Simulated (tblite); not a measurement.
Ge$_{3}$H$_{6}$Cl$_{2}$: polarizability calculation

System: Ge$_{3}$H$_{6}$Cl$_{2}$ (Ge(GeH3)2Cl2), multiplicity 3.
Method: GFN1-xTB, U-SCC, GBSA solvent acetone (tblite 0.8.0).

The geometry is that of the parent species in another charge or spin state. The geometry comes from this level: GFN2-xTB.

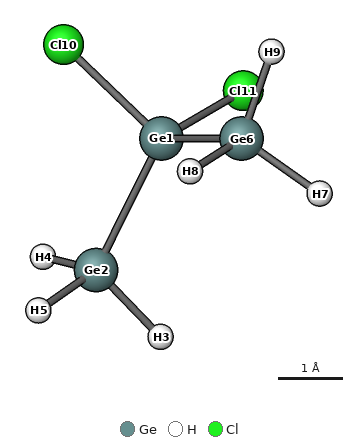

Figure 1. The structure as given in the input (ball-and-stick view, seen at a tilt; atoms are numbered from 1 in the order of the input). Sticks mark near contacts. Bond lengths as drawn: Cl–Ge 2.14 Å, Ge–Ge 2.45 Å and Ge–H 1.50 Å.

Key numbers:

| quantity | value |
| --- | --- |
| outcome | converged |
| total energy | −16.728012 hartree |
| basis functions | 57 |
| largest force | 1.225 eV/Å |
| dipole moment | 0.50 D |
| hardware | 1 thread of Arm Neoverse V1, 24 GiB of memory available, shared host |
| peak memory | 0.12 GiB |

The input (script.py):
```python
# GFN1-xTB finite-field polarizability
import json
import numpy as np
from tblite.interface import Calculator
from tblite.library import ffi
from tblite.interface import symbols_to_numbers

symbols = list(map(str, np.loadtxt("geom.xyz", skiprows=2, usecols=0, dtype=str, ndmin=1)))
numbers = np.array(symbols_to_numbers(symbols))
positions = np.loadtxt("geom.xyz", skiprows=2, usecols=(1, 2, 3), ndmin=2) / 0.529177210903

def dipole(field):
    calculator = Calculator("GFN1-xTB", numbers, positions, charge=0, uhf=2)
    calculator.set("verbosity", 0)
    calculator.set("accuracy", 0.01)
    calculator.add("spin-polarization", 1.0)
    calculator.add("gbsa-solvation", "acetone")
    calculator.add("electric-field", ffi.new("double[3]", list(field)))
    return calculator.singlepoint()

F = 0.001  # field step, atomic units
res = dipole([0.0, 0.0, 0.0])
alpha = np.array([(dipole(F * v).get('dipole') - dipole(-F * v).get('dipole')) / (2 * F) for v in np.eye(3)])
print(f"E = {res.get('energy'):.8f} Eh")
print("polarizability tensor (bohr^3)")
for row in alpha:
    print("".join(f"{v:12.4f}" for v in row))
w = np.linalg.eigvalsh((alpha + alpha.T) / 2)
print("principal values", np.round(w, 3), " isotropic %.3f" % w.mean())
out = {k: np.asarray(res.get(k)).tolist() for k in ("energy", "gradient", "charges", "dipole", "orbital-energies", "orbital-occupations")}
out.update(symbols=symbols, positions=(positions * 0.529177210903).tolist(), alpha=alpha.tolist())
json.dump(out, open("results.json", "w"))
```

File geom.xyz:
```
11
start geometry
Ge    -0.661880    -0.002150    -0.470080
Ge    -0.896430    -0.012050     1.972180
H     -0.363630    -1.269430     2.601000
H     -2.322000     0.111060     2.423740
H     -0.153250     1.120180     2.627460
Ge     1.568680     0.009520    -1.493600
H      2.355080    -1.235190    -1.186890
H      2.415880     1.157110    -1.016820
H      1.525250     0.118540    -2.989690
Cl    -1.735280     1.689760    -1.224070
Cl    -1.732420    -1.687360    -1.243230
```

Launch command:
```bash
python script.py
```

Output:
```
E = -16.72801231 Eh
polarizability tensor (bohr^3)
    259.3740      1.2665    -68.4443
      1.2437    218.6257      0.0016
    -68.4452      0.0202    306.4445
principal values [210.403 218.75  355.291]  isotropic 261.481
```

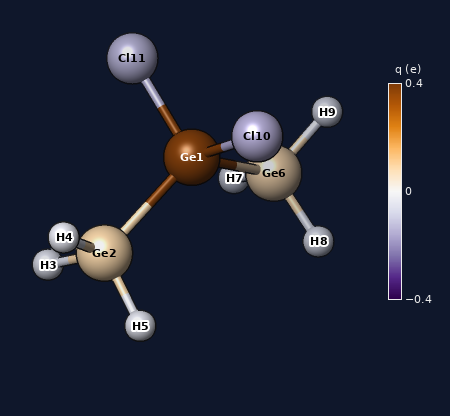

Figure 2. Mulliken charges, as the colour of each atom (ball-and-stick view, seen at a tilt; atoms are numbered from 1 in the order of the input). By element: Ge +0.09 to +0.38, H −0.04 and Cl −0.16 to −0.14 e.

Run time: the tblite run behind this (11 atoms in its input) took 0.32 s of wall time on one thread of Arm Neoverse V1. The machine was shared with other jobs.
